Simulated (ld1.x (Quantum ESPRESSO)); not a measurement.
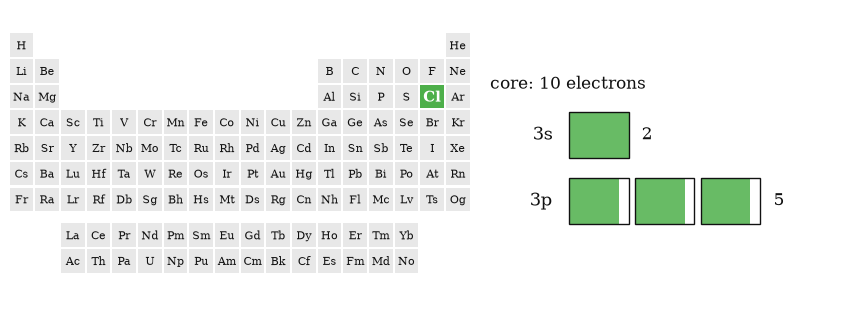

Left, the place of chlorine in the periodic table; right, the valence shells of the reference configuration: a box for each of the 2l + 1 orbitals, shaded by the share of the shell that is filled, with the electron count at the right.

# Pseudopotential generation: Cl (part 1 of 2)

- system: chlorine (Cl, Z = 17), core [Ne], reference valence 3s2 3p5, valence charge 7.
- method: TM potential, LDA (PZ), scalar-relativistic, made with ld1.x (Quantum ESPRESSO) 7.5

## The input
```
 &input
   title='Cl', zed=17., rel=1, dft='PZ', iswitch=3,
   config='[Ne] 3s2 3p5 3d-2',
   nld=3, rlderiv=1.60, eminld=-4.0, emaxld=5.0, deld=0.02
 /
 &inputp
   pseudotype=2, tm=.true., lloc=0,
   nlcc=.true., new_core_ps=.true., rcore=0.60,
   file_pseudopw='Cl.UPF', file_wfcaegen='ae.wfc', file_wfcncgen='nc.wfc', file_beta='beta', file_chi='chi'
 /
3
3P  2  1   5.00   0.00  1.15  1.15  0.0
3D  3  2  -2.00   0.25  1.44  1.44  0.0
3S  1  0   2.00   0.00  0.95  0.95  0.0
 &test
   configts(1)='3s2 3p5'
 /
```

## Input of the test run
```
 &input
   title='Cl', zed=17., rel=1, dft='PZ', iswitch=2,
   config='[Ne] 3s2 3p5 3d-2'
 /
 &test
   file_pseudo='Cl.UPF', nconf=10,
   configts(1)='3s2 3p5',
   configts(2)='3s2 3p4',
   configts(3)='3s2 3p3',
   configts(4)='3s2 3p2',
   configts(5)='3s2 3p1',
   configts(6)='3s2 3p5.3',
   configts(7)='3s1 3p5',
   configts(8)='3s1 3p6',
   configts(9)='3s2 3p5', lsdts(9)=1,
   configts(10)='3s2 3p4', lsdts(10)=1
 /
```

Hardware: 1 CPU thread, shared host.

Run as:
```bash
ld1.x < Cl.in > Cl.out
```

## Log
```
     Program LD1 v.7.5
     --------------------------- All-electron run ----------------------------

     Cl
     scalar relativistic calculation

     atomic number is 17.00
     dft =PZ   lsd =0 sic =0 latt =0  beta=0.20 tr2=1.0E-14
     Exchange-correlation= PZ
                           (   1   1   0   0   0   0   0)
     mesh =1157 r(mesh) = 101.16842 a.u. xmin = -7.00 dx = 0.01250
     1 Ry =  13.60569312 eV, c = 137.03599908

     n l     nl                  e(Ry)          e(Ha)          e(eV)
     1 0     1S 1( 2.00)      -201.5300      -100.7650     -2741.9553
     2 0     2S 1( 2.00)       -18.5018        -9.2509      -251.7299
     2 1     2P 1( 6.00)       -14.0849        -7.0425      -191.6350
     3 0     3S 1( 2.00)        -1.5210        -0.7605       -20.6939
     3 1     3P 1( 5.00)        -0.6398        -0.3199        -8.7053

     final scf error:  8.0E-15 reached in  30 iterations

     Etot =    -920.230930 Ry,    -460.115465 Ha,  -12520.379635 eV

     Ekin =     923.657422 Ry,     461.828711 Ha,   12566.999434 eV
     Encl =   -2197.088344 Ry,   -1098.544172 Ha,  -29892.909770 eV
     Eh   =     406.623062 Ry,     203.311531 Ha,    5532.388597 eV
     Exc  =     -53.423070 Ry,     -26.711535 Ha,    -726.857896 eV

     normalization and overlap integrals

     s(1S/1S) =  1.000000  <r> =   0.0912  <r2> =    0.0112  r(max) =   0.0596
     s(2S/2S) =  1.000000  <r> =   0.4460  <r2> =    0.2364  r(max) =   0.3649
     s(2P/2P) =  1.000000  <r> =   0.4077  <r2> =    0.2073  r(max) =   0.3025
     s(3S/3S) =  1.000000  <r> =   1.5362  <r2> =    2.7532  r(max) =   1.2735
     s(3P/3P) =  1.000000  <r> =   1.8450  <r2> =    4.1130  r(max) =   1.4252

     ------------------------ End of All-electron run ------------------------

     --------------------- Generating NC pseudopotential ---------------------

      Generating local pot.: lloc=0, matching radius rcloc =   0.9500

      Computing core charge for nlcc:

       r > 0.60 : true rho core
      Core charge pseudized with two Bessel functions
      Integrated core pseudo-charge :   7.62

      Wfc   3P  rcut= 1.152  Using Troullier-Martins method

      Wfc   3D  rcut= 1.443  Using Troullier-Martins method

     ------------------- End of pseudopotential generation -------------------

     --------------------------- All-electron run ----------------------------

     Cl
     scalar relativistic calculation

     atomic number is 17.00
     dft =PZ   lsd =0 sic =0 latt =0  beta=0.20 tr2=1.0E-14
     Exchange-correlation= PZ
                           (   1   1   0   0   0   0   0)
     mesh =1157 r(mesh) = 101.16842 a.u. xmin = -7.00 dx = 0.01250
     1 Ry =  13.60569312 eV, c = 137.03599908

     n l     nl                  e(Ry)          e(Ha)          e(eV)
     1 0     1S 1( 2.00)      -201.5300      -100.7650     -2741.9553
     2 0     2S 1( 2.00)       -18.5018        -9.2509      -251.7299
     2 1     2P 1( 6.00)       -14.0849        -7.0425      -191.6350
     3 0     3S 1( 2.00)        -1.5210        -0.7605       -20.6939
     3 1     3P 1( 5.00)        -0.6398        -0.3199        -8.7053

     final scf error:  8.0E-15 reached in  30 iterations

     Etot =    -920.230930 Ry,    -460.115465 Ha,  -12520.379635 eV

     Ekin =     923.657422 Ry,     461.828711 Ha,   12566.999434 eV
     Encl =   -2197.088344 Ry,   -1098.544172 Ha,  -29892.909770 eV
     Eh   =     406.623062 Ry,     203.311531 Ha,    5532.388597 eV
     Exc  =     -53.423070 Ry,     -26.711535 Ha,    -726.857896 eV

     normalization and overlap integrals

     s(1S/1S) =  1.000000  <r> =   0.0912  <r2> =    0.0112  r(max) =   0.0596
     s(2S/2S) =  1.000000  <r> =   0.4460  <r2> =    0.2364  r(max) =   0.3649
     s(2P/2P) =  1.000000  <r> =   0.4077  <r2> =    0.2073  r(max) =   0.3025
     s(3S/3S) =  1.000000  <r> =   1.5362  <r2> =    2.7532  r(max) =   1.2735
     s(3P/3P) =  1.000000  <r> =   1.8450  <r2> =    4.1130  r(max) =   1.4252

     ------------------------ End of All-electron run ------------------------

     Computing logarithmic derivative in   1.60489
     Computing logarithmic derivative in   1.60489
     Computing the partial wave expansion
       no projector for channel:   0
     R is outside the sphere for l=    1 j= 0.00
     R is outside the sphere for l=    2 j= 0.00

     ---------------------- Testing the pseudopotential ----------------------

     Cl
     scalar relativistic calculation

     atomic number is 17.00   valence charge is  7.00
     dft =PZ   lsd =0 sic =0 latt =0  beta=0.20 tr2=1.0E-14
     mesh =1157 r(mesh) = 101.16842 xmin = -7.00 dx = 0.01250

     n l     nl             e AE (Ry)        e PS (Ry)    De AE-PS (Ry)
     1 0     3S   1( 2.00)       -1.52098       -1.52096       -0.00002
     2 1     3P   1( 5.00)       -0.63983       -0.63982       -0.00001

     eps = 9.8E-15  iter = 19

     Etot =    -920.230930 Ry,    -460.115465 Ha,  -12520.379635 eV
     Etotps =   -53.107979 Ry,     -26.553990 Ha,    -722.570867 eV

     Ekin =      11.076032 Ry,       5.538016 Ha,     150.697091 eV
     Encl =     -57.850174 Ry,     -28.925087 Ha,    -787.091714 eV
     Ehrt =      25.281580 Ry,      12.640790 Ha,     343.973414 eV
     Ecxc =     -29.419072 Ry,     -14.709536 Ha,    -400.266866 eV
     (Ecc =     -23.061349 Ry,     -11.530674 Ha,    -313.765635 eV)
     Epseu=      -2.196345 Ry,      -1.098172 Ha,     -29.882793 eV

     ---------------------- End of pseudopotential test ----------------------
```

## Output of the test run (extracts)
```
     ---------------------- Testing the pseudopotential ----------------------

     Cl
     scalar relativistic calculation

     atomic number is 17.00   valence charge is  7.00
     dft =PZ   lsd =0 sic =0 latt =0  beta=0.20 tr2=1.0E-14
     mesh =1157 r(mesh) = 101.16842 xmin = -7.00 dx = 0.01250

     n l     nl             e AE (Ry)        e PS (Ry)    De AE-PS (Ry)
     1 0     3S   1( 2.00)       -1.52098       -1.52096       -0.00002
     2 1     3P   1( 5.00)       -0.63983       -0.63982       -0.00001

     eps = 9.8E-15  iter = 19

     Etot =    -920.230930 Ry,    -460.115465 Ha,  -12520.379635 eV
     Etotps =   -53.107979 Ry,     -26.553990 Ha,    -722.570867 eV

     Ekin =      11.076032 Ry,       5.538016 Ha,     150.697091 eV
     Encl =     -57.850174 Ry,     -28.925087 Ha,    -787.091714 eV
     Ehrt =      25.281580 Ry,      12.640790 Ha,     343.973414 eV
     Ecxc =     -29.419072 Ry,     -14.709536 Ha,    -400.266866 eV
     (Ecc =     -23.061349 Ry,     -11.530674 Ha,    -313.765635 eV)
     Epseu=      -2.196345 Ry,      -1.098172 Ha,     -29.882793 eV

     ---------------------- End of pseudopotential test ----------------------

     ---------------------- Testing the pseudopotential ----------------------

     Cl
     scalar relativistic calculation

     atomic number is 17.00   valence charge is  7.00
     dft =PZ   lsd =0 sic =0 latt =0  beta=0.20 tr2=1.0E-14
     mesh =1157 r(mesh) = 101.16842 xmin = -7.00 dx = 0.01250

     n l     nl             e AE (Ry)        e PS (Ry)    De AE-PS (Ry)
     1 0     3S   1( 2.00)       -2.35650       -2.35500       -0.00151
     2 1     3P   1( 4.00)       -1.43407       -1.43290       -0.00117

     eps = 1.2E-15  iter = 14

     Etot =    -919.204028 Ry,    -459.602014 Ha,  -12506.407922 eV
     Etotps =   -52.081465 Ry,     -26.040733 Ha,    -708.604430 eV
     dEtot_ae =       1.026902 Ry
     dEtot_ps =       1.026514 Ry,   Delta E=       0.000388 Ry

     Ekin =      10.383387 Ry,       5.191693 Ha,     141.273171 eV
     Encl =     -51.516023 Ry,     -25.758012 Ha,    -700.911201 eV
     Ehrt =      19.842072 Ry,       9.921036 Ha,     269.965144 eV
     Ecxc =     -28.715094 Ry,     -14.357547 Ha,    -390.688751 eV
     (Ecc =     -23.061349 Ry,     -11.530674 Ha,    -313.765635 eV)
     Epseu=      -2.075807 Ry,      -1.037903 Ha,     -28.242792 eV

     ---------------------- End of pseudopotential test ----------------------

     ---------------------- Testing the pseudopotential ----------------------

     Cl
     scalar relativistic calculation

     atomic number is 17.00   valence charge is  7.00
     dft =PZ   lsd =0 sic =0 latt =0  beta=0.20 tr2=1.0E-14
     mesh =1157 r(mesh) = 101.16842 xmin = -7.00 dx = 0.01250

     n l     nl             e AE (Ry)        e PS (Ry)    De AE-PS (Ry)
     1 0     3S   1( 2.00)       -3.29786       -3.29338       -0.00448
     2 1     3P   1( 3.00)       -2.33468       -2.33076       -0.00392

     eps = 5.7E-17  iter = 12

     Etot =    -917.327770 Ry,    -458.663885 Ha,  -12480.880132 eV
     Etotps =   -50.207454 Ry,     -25.103727 Ha,    -683.107217 eV
     dEtot_ae =       2.903160 Ry
     dEtot_ps =       2.900525 Ry,   Delta E=       0.002635 Ry

     Ekin =       9.269656 Ry,       4.634828 Ha,     126.120088 eV
     Encl =     -44.325831 Ry,     -22.162916 Ha,    -603.083657 eV
     Ehrt =      14.594241 Ry,       7.297120 Ha,     198.564764 eV
     Ecxc =     -27.907453 Ry,     -13.953727 Ha,    -379.700248 eV
     (Ecc =     -23.061349 Ry,     -11.530674 Ha,    -313.765635 eV)
     Epseu=      -1.838066 Ry,      -0.919033 Ha,     -25.008165 eV

     ---------------------- End of pseudopotential test ----------------------

     ---------------------- Testing the pseudopotential ----------------------

     Cl
     scalar relativistic calculation

     atomic number is 17.00   valence charge is  7.00
     dft =PZ   lsd =0 sic =0 latt =0  beta=0.20 tr2=1.0E-14
     mesh =1157 r(mesh) = 101.16842 xmin = -7.00 dx = 0.01250

     n l     nl             e AE (Ry)        e PS (Ry)    De AE-PS (Ry)
     1 0     3S   1( 2.00)       -4.32494       -4.31591       -0.00903  !
     2 1     3P   1( 2.00)       -3.32330       -3.31466       -0.00864  !

     eps = 3.7E-16  iter =  9

     Etot =    -914.505764 Ry,    -457.252882 Ha,  -12442.484780 eV
     Etotps =   -47.391357 Ry,     -23.695678 Ha,    -644.792257 eV
     dEtot_ae =       5.725166 Ry
     dEtot_ps =       5.716622 Ry,   Delta E=       0.008544 Ry

     Ekin =       7.728269 Ry,       3.864135 Ha,     105.148456 eV
     Encl =     -36.492123 Ry,     -18.246062 Ha,    -496.500633 eV
     Ehrt =       9.849375 Ry,       4.924687 Ha,     134.007569 eV
     Ecxc =     -27.029908 Ry,     -13.514954 Ha,    -367.760636 eV
     (Ecc =     -23.061349 Ry,     -11.530674 Ha,    -313.765635 eV)
     Epseu=      -1.446969 Ry,      -0.723484 Ha,     -19.687013 eV

     ---------------------- End of pseudopotential test ----------------------

     ---------------------- Testing the pseudopotential ----------------------

     Cl
     scalar relativistic calculation

     atomic number is 17.00   valence charge is  7.00
     dft =PZ   lsd =0 sic =0 latt =0  beta=0.20 tr2=1.0E-14
     mesh =1157 r(mesh) = 101.16842 xmin = -7.00 dx = 0.01250

     n l     nl             e AE (Ry)        e PS (Ry)    De AE-PS (Ry)
     1 0     3S   1( 2.00)       -5.42404       -5.40931       -0.01473  !
     2 1     3P   1( 1.00)       -4.38710       -4.37180       -0.01530  !

     eps = 4.4E-18  iter =  9

     Etot =    -910.656609 Ry,    -455.328305 Ha,  -12390.114366 eV
     Etotps =   -43.553765 Ry,     -21.776883 Ha,    -592.579166 eV
     dEtot_ae =       9.574321 Ry
     dEtot_ps =       9.554214 Ry,   Delta E=       0.020107 Ry

     Ekin =       5.748453 Ry,       2.874227 Ha,      78.211688 eV
     Encl =     -28.175049 Ry,     -14.087524 Ha,    -383.341070 eV
     Ehrt =       5.837852 Ry,       2.918926 Ha,      79.428016 eV
     Ecxc =     -26.109510 Ry,     -13.054755 Ha,    -355.237977 eV
     (Ecc =     -23.061349 Ry,     -11.530674 Ha,    -313.765635 eV)
     Epseu=      -0.855511 Ry,      -0.427756 Ha,     -11.639823 eV

     ---------------------- End of pseudopotential test ----------------------

     ---------------------- Testing the pseudopotential ----------------------

     Cl
     scalar relativistic calculation

     atomic number is 17.00   valence charge is  7.00
     dft =PZ   lsd =0 sic =0 latt =0  beta=0.20 tr2=1.0E-14
     mesh =1157 r(mesh) = 101.16842 xmin = -7.00 dx = 0.01250

     n l     nl             e AE (Ry)        e PS (Ry)    De AE-PS (Ry)
     1 0     3S   1( 2.00)       -1.29614       -1.29633        0.00019
     2 1     3P   1( 5.30)       -0.42695       -0.42706        0.00011

     eps = 5.6E-15  iter = 17

     Etot =    -920.390592 Ry,    -460.195296 Ha,  -12522.551944 eV
     Etotps =   -53.267672 Ry,     -26.633836 Ha,    -724.743597 eV
     dEtot_ae =      -0.159662 Ry
     dEtot_ps =      -0.159693 Ry,   Delta E=       0.000031 Ry

     Ekin =      11.202230 Ry,       5.601115 Ha,     152.414102 eV
     Encl =     -59.535595 Ry,     -29.767798 Ha,    -810.023042 eV
     Ehrt =      26.882454 Ry,      13.441227 Ha,     365.754419 eV
     Ecxc =     -29.602679 Ry,     -14.801339 Ha,    -402.764964 eV
     (Ecc =     -23.061349 Ry,     -11.530674 Ha,    -313.765635 eV)
     Epseu=      -2.214081 Ry,      -1.107041 Ha,     -30.124112 eV

     ---------------------- End of pseudopotential test ----------------------
```

(Continued in part 2.) Outcome of the run: generated.

Time and hardware: the calculation behind this took 1 s of wall time on one thread (processor not recorded).
